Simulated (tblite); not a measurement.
# Geometry relaxation, with input and output: C5H12AlN (part 1 of 4)

System: C5H12AlN.
Method: GFN2-xTB geometry optimisation, gas phase (tblite 0.8.0).

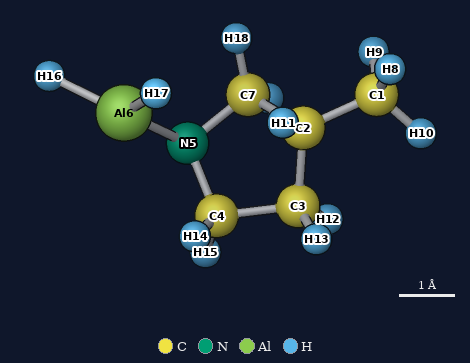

Fig. 1: The starting structure (ball-and-stick view, seen at an oblique angle; atoms are numbered from 1 in the order of the input). Sticks mark near contacts.

### The input
```
{"job": {"kind": "relax", "xc": "GFN2-xTB", "basis": "xTB"}, "charge": 0, "multiplicity": 1}
C     -2.032600    -0.408800     0.905600
C     -0.697800     0.027800     0.408100
C     -0.716500     1.012500    -0.708000
C      0.709600     0.925500    -1.222100
N      1.198800    -0.390300    -0.804000
Al     2.664300    -0.222900     0.412500
C      0.098000    -1.102400    -0.224600
H     -2.044300    -0.239200     2.018300
H     -2.134800    -1.494000     0.697700
H     -2.892100     0.143400     0.478400
H     -0.095700     0.470800     1.232200
H     -1.459400     0.767900    -1.500900
H     -0.864700     2.025200    -0.284200
H      1.309800     1.724500    -0.719000
H      0.711100     1.012700    -2.310300
H      3.926300    -1.163000     0.178600
H      2.420000     0.322300     1.906400
H      0.391800    -1.830400     0.555600
H     -0.501700    -1.572500    -1.027800
```

The first line tells a small driver script what to run in tblite; the rest is the geometry in Å.

Command:
```bash
OMP_NUM_THREADS=1 python <driver script> task.json out
```

### The program's output
```
step      E/eV     max force
  0    -566.33767    2.866
  1    -566.57265    1.241
  2    -566.69914    0.922
  3    -566.77846    1.013
  4    -566.86049    0.640
  5    -566.88873    0.475
  6    -566.91130    0.334
  7    -566.92819    0.315
  8    -566.94027    0.323
  9    -566.94889    0.315
 10    -566.95892    0.333
 11    -566.97267    0.379
 12    -566.98820    0.407
 13    -567.00143    0.350
 14    -567.01108    0.235
 15    -567.01842    0.219
 16    -567.02651    0.311
 17    -567.03769    0.415
 18    -567.04967    0.347
 19    -567.05946    0.245
 20    -567.06783    0.240
 21    -567.07569    0.319
 22    -567.08377    0.367
 23    -567.09170    0.263
 24    -567.09786    0.183
 25    -567.10251    0.164
 26    -567.10714    0.249
 27    -567.11309    0.269
 28    -567.11992    0.251
 29    -567.12671    0.244
 30    -567.13359    0.222
 31    -567.14182    0.240
 32    -567.15113    0.218
 33    -567.15872    0.211
 34    -567.16351    0.216
 35    -567.16827    0.253
 36    -567.17376    0.246
 37    -567.18095    0.179
 38    -567.18566    0.206
 39    -567.19037    0.194
 40    -567.19452    0.197
 41    -567.19925    0.167
 42    -567.20446    0.137
 43    -567.20997    0.149
 44    -567.21559    0.156
 45    -567.22125    0.159
 46    -567.22605    0.147
 47    -567.22873    0.135
 48    -567.22847    0.148
 49    -567.23159    0.107
 50    -567.23278    0.085
 51    -567.23489    0.109
 52    -567.23651    0.118
 53    -567.23850    0.114
 54    -567.24085    0.114
 55    -567.24438    0.108
 56    -567.24885    0.125
 57    -567.25267    0.156
 58    -567.25398    0.301
 59    -567.25963    0.206
 60    -567.26391    0.134
 61    -567.26880    0.115
 62    -567.27532    0.162
 63    -567.27842    0.159
 64    -567.28123    0.199
 65    -567.28496    0.163
 66    -567.28788    0.146
 67    -567.29647    0.182
 68    -567.29942    0.124
 69    -567.30382    0.132
 70    -567.30798    0.149
 71    -567.31048    0.123
 72    -567.31364    0.143
 73    -567.31563    0.149
 74    -567.31734    0.123
 75    -567.31908    0.077
 76    -567.32100    0.085
 77    -567.32286    0.105
 78    -567.32474    0.091
 79    -567.32603    0.082
 80    -567.32696    0.062
 81    -567.32768    0.057
 82    -567.32814    0.042
 83    -567.32837    0.035
 84    -567.32851    0.032
 85    -567.32866    0.030
 86    -567.32888    0.034
 87    -567.32902    0.021
 88    -567.32911    0.022
 89    -567.32917    0.021
 90    -567.32922    0.018
 91    -567.32929    0.018
 92    -567.32936    0.017
 93    -567.32945    0.019
 94    -567.32954    0.021
 95    -567.32963    0.021
 96    -567.32974    0.030
 97    -567.32986    0.029
 98    -567.32998    0.025
 99    -567.33012    0.026
100    -567.33028    0.032
101    -567.33048    0.038
102    -567.33069    0.041
103    -567.33089    0.032
104    -567.33109    0.033
105    -567.33133    0.039
106    -567.33167    0.042
107    -567.33210    0.043
108    -567.33254    0.043
109    -567.33293    0.040
110    -567.33330    0.040
111    -567.33370    0.045
112    -567.33409    0.041
113    -567.33437    0.031
114    -567.33455    0.040
115    -567.33468    0.039
116    -567.33485    0.034
117    -567.33506    0.021
118    -567.33513    0.019
119    -567.33518    0.019
120    -567.33523    0.019
121    -567.33530    0.021
122    -567.33537    0.022
123    -567.33544    0.023
124    -567.33551    0.019
125    -567.33558    0.017
126    -567.33563    0.011
127    -567.33566    0.008
```

### Trajectory as extended XYZ (Å, eV, eV/Å), 43 of the 128 frames kept, from step=0 to step=127
```
19
Properties=species:S:1:pos:R:3:forces:R:3 step=0 energy=-566.33767
C    -2.0326   -0.4088    0.9056   -1.1670  -0.4540   1.4640
C    -0.6978    0.0278    0.4081   -0.0310  -0.2810   0.4540
C    -0.7165    1.0125   -0.7080   -0.3410   1.5950  -0.2840
C     0.7096    0.9255   -1.2221   -0.0940   0.2150  -0.2060
N     1.1988   -0.3903   -0.8040    2.6540   0.2130   1.0600
Al    2.6643   -0.2229    0.4125   -0.8070  -1.2370  -0.2670
C     0.0980   -1.1024   -0.2246   -0.3430  -0.1300   0.2530
H    -2.0443   -0.2392    2.0183   -0.3790  -0.4180  -1.0030
H    -2.1348   -1.4940    0.6977   -0.3330   0.6980   0.2860
H    -2.8921    0.1434    0.4784    0.5700  -0.3570   0.1440
H    -0.0957    0.4708    1.2322   -0.0560  -0.3100  -0.3190
H    -1.4594    0.7679   -1.5009    0.4230   0.2090   0.6440
H    -0.8647    2.0252   -0.2842   -0.4680  -0.3340  -0.5780
H     1.3098    1.7245   -0.7190   -0.0840  -0.1700  -0.6710
H     0.7111    1.0127   -2.3103    0.3660   0.2050  -0.1090
H     3.9263   -1.1630    0.1786   -0.3150   0.5590   0.0080
H     2.4200    0.3223    1.9064    0.2350   0.1020  -0.5950
H     0.3918   -1.8304    0.5556    0.1020   0.0570  -0.6110
H    -0.5017   -1.5725   -1.0278    0.0700  -0.1610   0.3300
19
Properties=species:S:1:pos:R:3:forces:R:3 step=3 energy=-566.77846
C    -2.0656   -0.4239    0.9452    0.3630   0.1420  -0.3070
C    -0.7138    0.0226    0.4186    0.0560   0.0310  -0.0900
C    -0.7156    1.0494   -0.7074    0.2030  -0.2820   0.2220
C     0.7170    0.9304   -1.2302    0.1430  -0.0930   0.0150
N     1.2792   -0.3681   -0.7429   -0.9500   0.3510  -0.0200
Al    2.6353   -0.3027    0.4191    0.2680  -0.4400   0.6330
C     0.1060   -1.0929   -0.2211    0.1670   0.1700  -0.0440
H    -2.0748   -0.2618    2.0021   -0.3310  -0.1050   0.5590
H    -2.1642   -1.4707    0.7174   -0.3670  -0.3650   0.1140
H    -2.8703    0.1271    0.4852   -0.2450   0.1010  -0.0740
H    -0.0970    0.4519    1.2194   -0.0130  -0.1170   0.0860
H    -1.4427    0.7823   -1.4703   -0.0700   0.0630  -0.0280
H    -0.9003    2.0361   -0.3113   -0.2510   0.3280  -0.1330
H     1.3085    1.7220   -0.7652    0.2040   0.2890  -0.3450
H     0.7366    1.0216   -2.3185    0.2110  -0.1070  -0.0460
H     3.9069   -1.1273    0.1774    0.0530   0.1170  -0.0770
H     2.4360    0.3278    1.8625    0.1480   0.0110  -0.3750
H     0.4002   -1.8350    0.5230    0.1540  -0.1530  -0.0890
H    -0.4913   -1.5795   -1.0102    0.2570   0.0570  -0.0010
19
Properties=species:S:1:pos:R:3:forces:R:3 step=6 energy=-566.91130
C    -2.0670   -0.4262    0.9509   -0.2640  -0.0760   0.1240
C    -0.7170    0.0210    0.4239   -0.0800  -0.0060   0.1520
C    -0.7065    1.0575   -0.6942   -0.1180   0.1020  -0.0650
C     0.7279    0.9381   -1.2329   -0.0610   0.2200   0.0320
N     1.2635   -0.3284   -0.7067    0.1850  -0.0110   0.0180
Al    2.6258   -0.3821    0.4675   -0.0660   0.0430  -0.2150
C     0.1147   -1.0792   -0.2186   -0.1030  -0.0620   0.0580
H    -2.1232   -0.2853    2.0311   -0.0860  -0.0240  -0.1530
H    -2.2146   -1.4849    0.7402   -0.0720   0.0470   0.0340
H    -2.8784    0.1269    0.4843   -0.0260   0.0170   0.0440
H    -0.0972    0.4314    1.2273   -0.0020  -0.0060   0.2020
H    -1.4383    0.7939   -1.4568   -0.0100  -0.0670  -0.0820
H    -0.9385    2.0638   -0.3403    0.0700  -0.0750  -0.0060
H     1.3315    1.7523   -0.8253    0.1390   0.1850  -0.1350
H     0.7688    1.0098   -2.3266   -0.0360  -0.2280   0.0270
H     3.9158   -1.1062    0.1667    0.2670  -0.1900  -0.0660
H     2.4605    0.3340    1.8121    0.0740   0.0630   0.2160
H     0.4235   -1.8501    0.4978    0.1270   0.0150   0.0350
H    -0.4611   -1.5771   -1.0079    0.0630   0.0540  -0.2180
19
Properties=species:S:1:pos:R:3:forces:R:3 step=9 energy=-566.94889
C    -2.0885   -0.4316    0.9574   -0.0160   0.0300  -0.0470
C    -0.7262    0.0203    0.4391   -0.0690  -0.0190  -0.0420
C    -0.7133    1.0624   -0.6925    0.0450  -0.0530   0.0660
C     0.7272    0.9591   -1.2293    0.0360  -0.1330   0.0060
N     1.2614   -0.3119   -0.6959    0.0880   0.0750   0.1310
Al    2.6273   -0.3992    0.4654    0.2960   0.0800  -0.0730
C     0.1097   -1.0777   -0.2140    0.1090   0.0990  -0.0490
H    -2.1515   -0.2942    2.0327   -0.0670   0.0270   0.0030
H    -2.2417   -1.4896    0.7504   -0.0330   0.0550  -0.0360
H    -2.8903    0.1314    0.4878   -0.0470  -0.0040   0.0220
H    -0.1018    0.4229    1.2535   -0.1760  -0.0570  -0.0250
H    -1.4385    0.7892   -1.4634    0.0730  -0.0320   0.0470
H    -0.9436    2.0681   -0.3481   -0.0150   0.0020   0.0660
H     1.3542    1.7851   -0.8619   -0.1230  -0.0560  -0.0950
H     0.7730    0.9771   -2.3252   -0.1240  -0.0780   0.0230
H     3.9493   -1.1234    0.1553   -0.0680  -0.0440   0.0050
H     2.4789    0.3410    1.8194    0.0890  -0.0690   0.0460
H     0.4455   -1.8527    0.4936   -0.0320   0.0930  -0.0690
H    -0.4411   -1.5670   -1.0317    0.0350   0.0850   0.0230
19
Properties=species:S:1:pos:R:3:forces:R:3 step=12 energy=-566.98820
C    -2.1203   -0.4324    0.9578    0.1840   0.0670  -0.1460
C    -0.7484    0.0150    0.4485    0.1730  -0.0060  -0.1390
C    -0.7145    1.0615   -0.6799    0.0670  -0.0240   0.0240
C     0.7296    0.9597   -1.2244   -0.0590  -0.0620  -0.0510
N     1.2832   -0.2798   -0.6555   -0.1860   0.0740   0.1170
Al    2.6884   -0.3926    0.4461    0.0180   0.1880   0.3610
C     0.1231   -1.0588   -0.2160    0.0440   0.0030   0.0540
H    -2.1960   -0.2974    2.0298    0.0130   0.0420   0.1090
H    -2.2786   -1.4838    0.7515   -0.0520  -0.1300  -0.1080
H    -2.9155    0.1372    0.4949   -0.1220   0.0630  -0.1140
H    -0.1451    0.4028    1.2813   -0.0850   0.0190  -0.0280
H    -1.4233    0.7758   -1.4615    0.0030   0.0490   0.0810
H    -0.9487    2.0683   -0.3414   -0.0240  -0.0110   0.0480
H     1.3537    1.8117   -0.9222   -0.1250  -0.0650  -0.0010
H     0.7469    0.9192   -2.3191   -0.1140  -0.0260  -0.0590
H     3.9796   -1.1586    0.1417    0.0290  -0.0450  -0.0490
H     2.5221    0.3321    1.8407    0.1930  -0.1850  -0.2290
H     0.4639   -1.8359    0.4770   -0.0650  -0.0640   0.0240
H    -0.4100   -1.5349   -1.0569    0.1070   0.1110   0.1030
19
Properties=species:S:1:pos:R:3:forces:R:3 step=15 energy=-567.01842
C    -2.1362   -0.4297    0.9466   -0.0910  -0.0490  -0.0230
C    -0.7550    0.0103    0.4471   -0.0580   0.0230   0.1070
C    -0.7108    1.0621   -0.6692   -0.0830   0.0270  -0.0310
C     0.7252    0.9544   -1.2270   -0.0580   0.0410  -0.0170
N     1.2956   -0.2453   -0.6059    0.0610   0.0240   0.0340
Al    2.7347   -0.3735    0.4607   -0.1290  -0.0980  -0.0720
C     0.1400   -1.0437   -0.2089   -0.0060  -0.0480   0.1230
H    -2.2268   -0.2962    2.0276    0.1040  -0.0040  -0.1900
H    -2.3118   -1.4848    0.7401    0.0270   0.0530  -0.0870
H    -2.9407    0.1448    0.4890    0.1030  -0.0210  -0.0840
H    -0.1861    0.3906    1.3001    0.0910   0.1020   0.0400
H    -1.4129    0.7720   -1.4499   -0.1400   0.0660  -0.0080
H    -0.9556    2.0665   -0.3300    0.0280  -0.0130   0.0450
H     1.3376    1.8239   -0.9716   -0.0180   0.0300   0.0020
H     0.7132    0.8697   -2.3205   -0.0370  -0.0650  -0.0180
H     4.0018   -1.1875    0.1262   -0.0380   0.0490  -0.0240
H     2.5814    0.3065    1.8365    0.1970   0.0050   0.0960
H     0.4707   -1.8322    0.4682   -0.0250  -0.1330   0.1290
H    -0.3740   -1.4987   -1.0667    0.0720   0.0110  -0.0230
19
Properties=species:S:1:pos:R:3:forces:R:3 step=18 energy=-567.04967
C    -2.1534   -0.4323    0.9218    0.0560   0.0070  -0.0320
C    -0.7620    0.0109    0.4583   -0.0310   0.0060  -0.0150
C    -0.7218    1.0627   -0.6633   -0.0630  -0.0490   0.0670
C     0.7075    0.9523   -1.2330    0.0170  -0.0780   0.0830
N     1.3015   -0.2106   -0.5576   -0.0190  -0.0570  -0.0810
Al    2.7541   -0.3681    0.4723    0.1430  -0.2470  -0.1980
C     0.1549   -1.0392   -0.1776    0.0080   0.0770  -0.0580
H    -2.2309   -0.2937    1.9963   -0.0860  -0.0680   0.0250
H    -2.3340   -1.4830    0.7056    0.0460   0.0220  -0.0650
H    -2.9474    0.1512    0.4597    0.0910  -0.0010  -0.0740
H    -0.2073    0.4035    1.3209   -0.0260   0.0380  -0.0720
H    -1.4352    0.7848   -1.4389   -0.1240   0.0580   0.0340
H    -0.9551    2.0623   -0.3073    0.0010   0.0450   0.0200
H     1.3130    1.8362   -1.0113   -0.0410  -0.0040  -0.1060
H     0.6720    0.8139   -2.3249    0.0700  -0.0340   0.1430
H     4.0120   -1.2039    0.1059   -0.1400   0.0940  -0.0290
H     2.6804    0.2791    1.8491    0.1180   0.1140   0.2800
H     0.4667   -1.8549    0.4888   -0.0270   0.1720  -0.0200
H    -0.3247   -1.4618   -1.0723    0.0080  -0.0950   0.0980
19
Properties=species:S:1:pos:R:3:forces:R:3 step=21 energy=-567.07569
C    -2.1651   -0.4349    0.8996    0.0310  -0.0070   0.0200
C    -0.7713    0.0119    0.4655    0.0440   0.0190  -0.0630
C    -0.7372    1.0625   -0.6517    0.0380   0.0650  -0.0270
C     0.6931    0.9435   -1.2284   -0.0070   0.0200   0.0170
N     1.3101   -0.1850   -0.5207   -0.0040  -0.0460  -0.0480
Al    2.7849   -0.3870    0.4700   -0.0870   0.1880   0.2430
C     0.1685   -1.0254   -0.1570   -0.0350   0.0120  -0.0510
H    -2.2521   -0.3025    1.9727   -0.1600  -0.0920   0.0690
H    -2.3505   -1.4794    0.6677    0.0580  -0.0480  -0.0520
H    -2.9432    0.1572    0.4251    0.0260   0.0270  -0.0400
H    -0.2321    0.4171    1.3311   -0.0330   0.0060  -0.0410
H    -1.4672    0.8034   -1.4218   -0.0150   0.0420   0.0680
H    -0.9561    2.0636   -0.2861    0.0160   0.0130   0.0050
H     1.2862    1.8471   -1.0643   -0.0200  -0.0250  -0.0330
H     0.6449    0.7572   -2.3108    0.0590  -0.0470   0.0730
H     4.0098   -1.2119    0.0802    0.0830  -0.1060  -0.1390
H     2.7855    0.2645    1.8849    0.0650  -0.0620  -0.0870
H     0.4628   -1.8506    0.5031    0.0440   0.1780   0.0490
H    -0.2810   -1.4421   -1.0665   -0.1030  -0.1360   0.0390
19
Properties=species:S:1:pos:R:3:forces:R:3 step=24 energy=-567.09786
C    -2.1737   -0.4392    0.8821   -0.0880  -0.0420  -0.0020
C    -0.7782    0.0159    0.4650   -0.0590   0.0190   0.0640
C    -0.7461    1.0707   -0.6433    0.0280   0.0610  -0.0140
C     0.6816    0.9372   -1.2219    0.0250   0.0360  -0.0850
N     1.3185   -0.1677   -0.4942    0.0180   0.0610   0.0620
Al    2.8062   -0.3830    0.4933   -0.0340   0.0930  -0.0220
C     0.1764   -1.0102   -0.1472   -0.0190  -0.0560   0.0620
H    -2.2973   -0.3264    1.9588   -0.0560  -0.0730  -0.1110
H    -2.3554   -1.4808    0.6259    0.0550   0.0080  -0.0250
H    -2.9335    0.1650    0.3896   -0.0120  -0.0350   0.0450
H    -0.2590    0.4300    1.3347    0.0450  -0.0050   0.0550
H    -1.4979    0.8270   -1.3973    0.0770   0.0340  -0.0230
H    -0.9542    2.0693   -0.2659    0.0470   0.0440   0.0080
H     1.2605    1.8543   -1.1181    0.0750   0.0320   0.0700
H     0.6303    0.6977   -2.2878   -0.0120  -0.0410  -0.1310
H     4.0135   -1.2314    0.0365   -0.0870  -0.0010  -0.0650
H     2.8897    0.2457    1.9116    0.0020  -0.0390  -0.0640
H     0.4673   -1.8183    0.5251    0.0850  -0.0280   0.1600
H    -0.2586   -1.4469   -1.0544   -0.0890  -0.0650   0.0170
```

The GFN2-xTB geometry optimisation behind this (19 atoms in its input) took 0.75 s (wall time) on one thread of Arm Neoverse V2, with a peak memory of 0.18 GiB. The host was shared with other jobs.
